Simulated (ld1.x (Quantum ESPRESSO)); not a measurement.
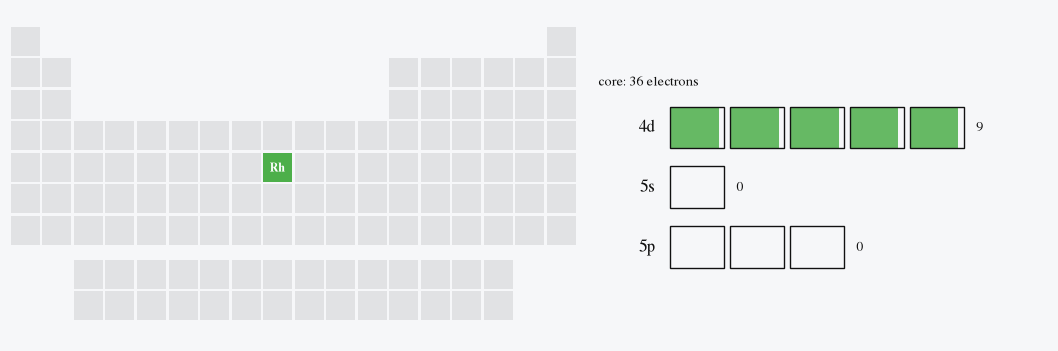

Fig. 1: Left, the place of rhodium in the periodic table; right, the valence shells of the reference configuration: a box for each of the 2l + 1 orbitals, shaded by the share of the shell that is filled, with the electron count at the right. The shells are those of the unaltered input.

## Run report: Rh, pseudopotential generation

Rhodium (Rh, Z = 45), core [Kr], reference valence 4d9 5s0 5p0, valence charge 9. (This line and the method describe the unaltered input from which the odd one was made.) Level asked for: ultrasoft potential, PBEsol, scalar-relativistic, made with ld1.x (Quantum ESPRESSO) 7.5.

The input:
```
 &input
   title='Rh', zed=45., rel=1, dft='PBESOL', iswitch=3, rmax=500.,
   config='[Kr] 4d9 5s0 5p0',
   nld=3, rlderiv=3.55, eminld=-2.0, emaxld=5.0, deld=0.02
 /
 &inputp
   pseudotype=3, tm=.true., lloc=-1, rcloc=2.45,
   nlcc=.false.,
   which_augfun='PSQ', rmatch_augfun_nc=.true.,
   file_pseudopw='Rh.UPF', file_wfcaegen='ae.wfc', file_wfcncgen='nc.wfc', file_beta='beta', file_chi='chi', file_wfcusgen='us.wfc'
 /
6
5S  1  0   0.00   0.00  1.85  2.50  0.0
5S  1  0   0.00   1.65  1.85  2.50  0.0
5P  2  1   0.00   0.00  3.05  3.25  0.0
5P  2  1   0.00   4.25  3.05  3.25  0.0
4D  3  2   9.00   0.00  1.75  2.35  0.0
4D  3  2   0.00   3.80  1.75  2.35  0.0
 &test
   configts(1)='4d9 5s0 5p0'
 /
```

Launched with:
```bash
ld1.x < Rh.in > Rh.out
```

Log:
```
     Program LD1 v.7.5
     --------------------------- All-electron run ----------------------------

     Rh
     scalar relativistic calculation

     atomic number is 45.00
     dft =PBESOL   lsd =0 sic =0 latt =0  beta=0.20 tr2=1.0E-14
     Exchange-correlation= PBESOL
                           (   1   4  10   8   0   0   0)
     mesh =1363 r(mesh) = 501.86819 a.u. xmin = -7.00 dx = 0.01250
     1 Ry =  13.60569312 eV, c = 137.03599908

     n l     nl                  e(Ry)          e(Ha)          e(eV)
     1 0     1S 1( 2.00)     -1692.1127      -846.0563    -23022.3656
     2 0     2S 1( 2.00)      -245.1236      -122.5618     -3335.0768
     2 1     2P 1( 6.00)      -219.6976      -109.8488     -2989.1385
     3 0     3S 1( 2.00)       -43.5877       -21.7939      -593.0410
     3 1     3P 1( 6.00)       -35.2301       -17.6151      -479.3304
     4 0     4S 1( 2.00)        -5.8310        -2.9155       -79.3345
     4 1     4P 1( 6.00)        -3.4836        -1.7418       -47.3964
     3 2     3D 1(10.00)       -21.8555       -10.9277      -297.3592
     4 2     4D 1( 9.00)        -0.2643        -0.1321        -3.5958
     5 0     5S 1( 0.00)        -0.2458        -0.1229        -3.3436
     5 1     5P 1( 0.00)        -0.0246        -0.0123        -0.3346

     final scf error:  4.2E-15 reached in  29 iterations

     Etot =   -9563.523933 Ry,   -4781.761966 Ha, -130118.371803 eV

     Ekin =    9903.749707 Ry,    4951.874854 Ha,  134747.379283 eV
     Encl =  -23099.168330 Ry,  -11549.584165 Ha, -314280.195697 eV
     Eh   =    3904.381938 Ry,    1952.190969 Ha,   53121.822482 eV
     Exc  =    -272.487248 Ry,    -136.243624 Ha,   -3707.377871 eV

     normalization and overlap integrals

     s(1S/1S) =  1.000000  <r> =   0.0326  <r2> =    0.0014  r(max) =   0.0211
     s(2S/2S) =  1.000000  <r> =   0.1420  <r2> =    0.0238  r(max) =   0.1201
     s(2P/2P) =  1.000000  <r> =   0.1237  <r2> =    0.0187  r(max) =   0.0959
     s(3S/3S) =  1.000000  <r> =   0.3909  <r2> =    0.1749  r(max) =   0.3520
     s(3P/3P) =  1.000000  <r> =   0.3907  <r2> =    0.1774  r(max) =   0.3433
     s(4S/4S) =  1.000000  <r> =   0.9822  <r2> =    1.0949  r(max) =   0.8766
     s(4P/4P) =  1.000000  <r> =   1.0870  <r2> =    1.3583  r(max) =   0.9449
     s(3D/3D) =  1.000000  <r> =   0.3705  <r2> =    0.1641  r(max) =   0.2918
     s(4D/4D) =  1.000000  <r> =   1.6945  <r2> =    3.7004  r(max) =   1.1541
     s(5S/5S) =  1.000000  <r> =   3.4768  <r2> =   14.1698  r(max) =   2.7342
     s(5P/5P) =  1.000000  <r> =   6.4141  <r2> =   51.9836  r(max) =   4.3966

     ------------------------ End of All-electron run ------------------------

     --------------------- Generating US pseudopotential ---------------------

      Generating local potential from pseudized AE potential:
      Matching radius rcloc =   2.4500

      Local pseudo, rcloc= 2.443 Estimated cut-off energy=     4.20 Ry
      Wfc-us  5S rcutus= 2.505  Estimated cut-off energy=     6.88 Ry
     Message from routine find_qi:
     qmax not found

 %%%%%%%%%%%%%%%%%%%%%%%%%%%%%%%%%%%%%%%%%%%%%%%%%%%%%%%%%%%%%%%%%%%%%%%%%%%%%%
     Error in routine compute_phius (1):
     problems with find_qi
 %%%%%%%%%%%%%%%%%%%%%%%%%%%%%%%%%%%%%%%%%%%%%%%%%%%%%%%%%%%%%%%%%%%%%%%%%%%%%%

     stopping ...
```

What the run reported:

```tsv
quantity	value
outcome	ended with an error
hardware	1 CPU thread, shared host
```

Diagnosis:

The input is odd on purpose: mesh end rmax=500.. The generator stopped with the message “compute_phius: problems with find_qi”. In words: no Bessel wave vectors were found that match the logarithmic derivative at the chosen radius.

The run behind this lasted 0.15 s of wall time on one thread (processor not recorded).
